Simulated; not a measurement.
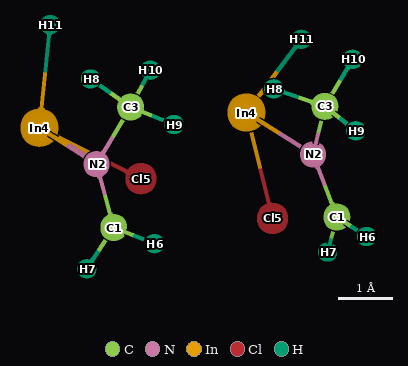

Two geometries of C₂H₆ClInN (multiplicity 2), drawn at one scale. One is the start of a relaxation, the other its converged end. The picture is a ball-and-stick view, seen from a free direction.

Theory: UKS PBE0-D4/def2-TZVP. Set-up: force threshold 0.005 eV/Å; at most 150 steps.

### Which geometry has the lower energy?

The right one is the relaxed one. The start comes from GFN2-xTB. Cl5 moves most after the best rigid fit: 1.56 Å. Largest moves by element: Cl 1.56 Å, H 1.16 Å, C 0.51 Å, In 0.38 Å, N 0.33 Å. Near-neighbour distances that change, for instance: In4–H11 2.029 → 1.764 Å, N2–In4 2.585 → 2.385 Å, N2–C3 1.426 → 1.445 Å, In4–Cl5 2.423 → 2.411 Å. Bond angles that change, for instance: N2–In4–H11 88.6° → 96.7°, C3–N2–In4 113.9° → 118.1°, N2–In4–Cl5 88.7° → 91.7°. Among other motions, groups turn about N2–In4 by about 60°. Over 22 accepted moves (25 points after the start) the energy falls by 37.5 kJ/mol. Largest force component: 1 eV/Å at the start, 0.0047 eV/Å at the end. The line search rejected the trial steps at points 4, 7, 17 of the run, counted from 0.

A run of the PBE0-D4/def2-TZVP relaxation behind this (11 atoms in its input) needed 3.3 min of wall time on one NVIDIA H100 GPU, with 2 threads of AMD EPYC 7R13. The host and GPU were shared, so the time is rough. The program was a development build.
